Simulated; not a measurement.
```sh
dft run in.yaml --threads 2 --pin off --events-out ev --progress --plain --max-ram 4352MiB
```

```yaml
crystal:
  periodic: [false, false, false]
  atoms:
    - {symbol: C, position_ang: [0.309168, -0.346696, 0.227278]}
    - {symbol: Cl, position_ang: [-0.177848, 1.263488, 0.132319]}
    - {symbol: H, position_ang: [-0.649957, -0.894389, 0.068280]}
    - {symbol: H, position_ang: [-0.854699, 2.553314, 1.565962]}
basis:
  gaussian: {orbitals: "def2-TZVPPD.json"}
total_charge: -1
hamiltonian: {xc: {name: B3LYP}, dispersion: d4}
```

Describe the molecule in this file.

The species is CH₂Cl⁻. Judged by distances it falls into 2 fragments: CHCl, H. The point group is C1. Coordination: 1 C bent.

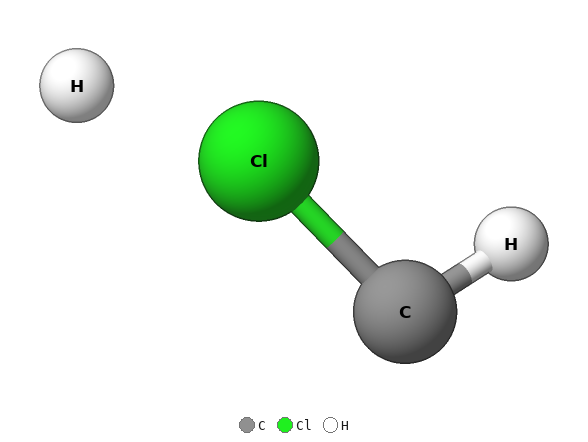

The B3LYP-D4/def2-TZVPPD run behind this (4 atoms in its input) needed 2.4 s of wall time on 2 threads of Intel Xeon at 2.5 GHz. The host was shared, and the program was a development build.
